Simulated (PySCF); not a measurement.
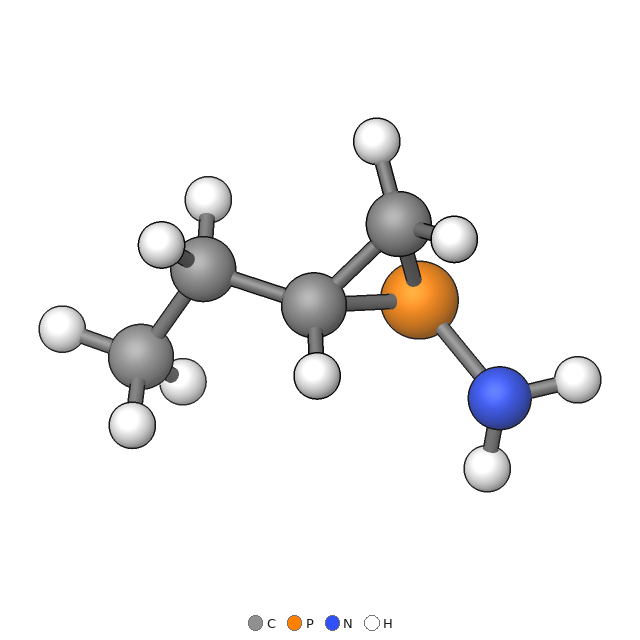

Rendered structure (ball-and-stick style). Every bond is drawn as one stick, whatever its order.

The computed structure is the end point of a GFN2-xTB optimisation. No frequency run is at hand to confirm it as a minimum.

Identify the structure.

Formula C₄H₁₀NP. As SMILES it reads `CC[C@@H]1CP1N`. Independent rings (smallest set): 1 of 3 members. The point group is C1. Coordination, clear cases only: 2 C tetrahedral; 1 P trigonal pyramidal; 1 N trigonal pyramidal.

The parts below concern this one geometry. Atoms keep their numbers from picture to picture.

Shape

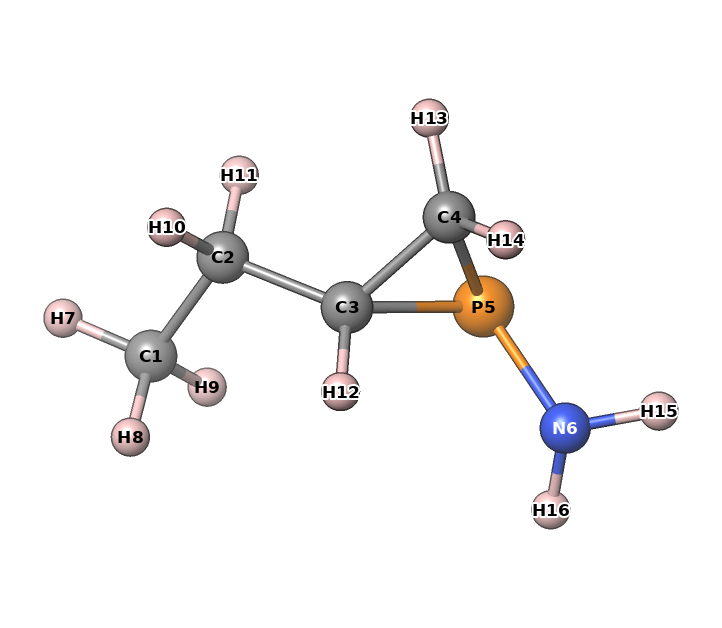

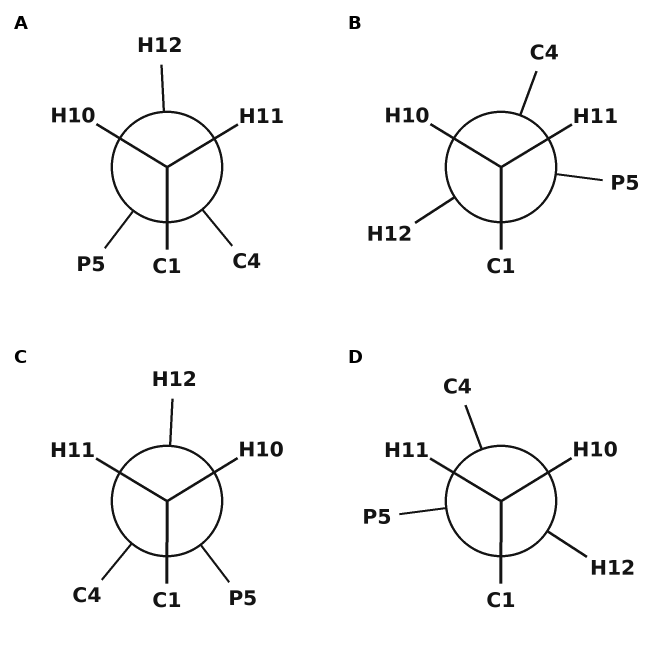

Distant atoms are faded towards the background colour. Bonds that would overlap in a projection are set slightly apart. No frequency run is at hand to confirm it as a minimum.

> Which Newman projection shows the view along C2–C3, with C2 in front?

D. The torsion angle C1–C2–C3–P5 is 83°, about perpendicular.

Quadrupole coupling

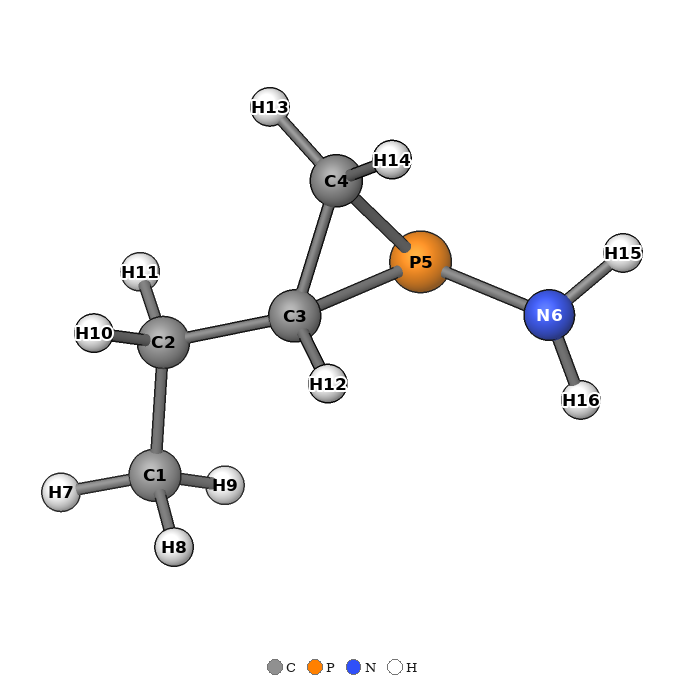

No frequency run is at hand to confirm it as a minimum. Electric field gradients from the ground-state density, B3LYP/pcJ-1 (PySCF 2.14.0), non-relativistic apart from any core potentials.

Give the largest field-gradient component, the quadrupole coupling constant and the asymmetry for 14N at N6 (Q = 20.44 mb).

```
atom  V_zz (a.u.)  e²qQ/h (MHz)     η
  N6       −0.995         −4.78  0.08
```

Spin–spin coupling

No frequency run is at hand to confirm it as a minimum. Method: B3LYP/pcJ-1 indirect spin-spin coupling, non-relativistic, gas phase (PySCF 2.14.0). Isotopes: 13C, 1H, 15N, 31P.

Give the spin–spin coupling constants of these pairs, with the number of bonds between them: C3/P5, C4/P5, N6/H16, N6/H15, C3/N6, P5/H16, P5/H12, P5/H15, C1/P5, C2/N6, P5/H10, N6/H14.

```json
{"pair": "C3, P5", "bonds apart": "1", "J (Hz)": "−50.7"}
{"pair": "C4, P5", "bonds apart": "1", "J (Hz)": "−50.7"}
{"pair": "N6, H16", "bonds apart": "1", "J (Hz)": "−66.8"}
{"pair": "N6, H15", "bonds apart": "1", "J (Hz)": "−66.5"}
{"pair": "C3, N6", "bonds apart": "2", "J (Hz)": "−3.2"}
{"pair": "P5, H16", "bonds apart": "2", "J (Hz)": "17.8"}
{"pair": "P5, H12", "bonds apart": "2", "J (Hz)": "0.8"}
{"pair": "P5, H15", "bonds apart": "2", "J (Hz)": "14.3"}
{"pair": "C1, P5", "bonds apart": "3", "J (Hz)": "2.2"}
{"pair": "C2, N6", "bonds apart": "3", "J (Hz)": "−0.9"}
{"pair": "P5, H10", "bonds apart": "3", "J (Hz)": "21.9"}
{"pair": "N6, H14", "bonds apart": "3", "J (Hz)": "−3.8"}
```

Dipole moment

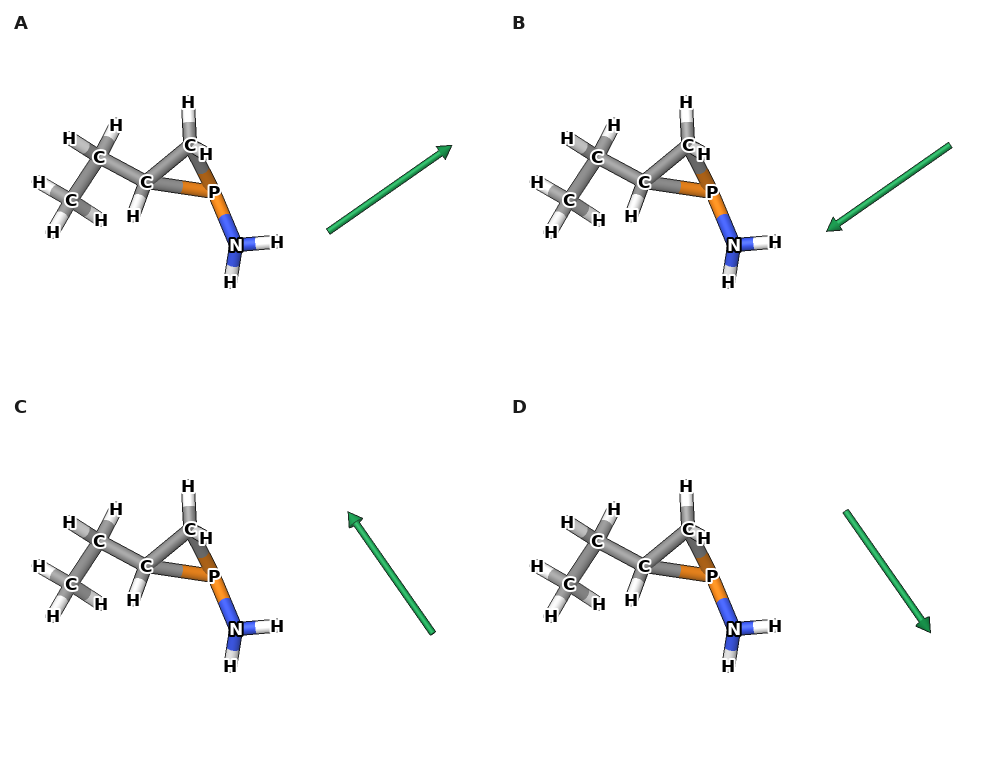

The same molecule four times, each with an arrow. No frequency run is at hand to confirm it as a minimum. Method: B3LYP/pcJ-1, gas phase (PySCF 2.14.0).

> Which arrow points along the dipole moment, from the negative to the positive end?

D. The dipole moment is 0.74 D.

The geometry is semi-empirical. Around P such bond lengths and angles can be off by a tenth of an ångström or more and by several degrees, and values that hang on the shape move with them.

Time and hardware: the B3LYP/pcJ-1 indirect spin-spin coupling run behind this (16 atoms in its input) took 52 s on one thread of Arm Neoverse V2, with a peak memory of 1 GiB. The host was shared with other jobs, which can slow a run.
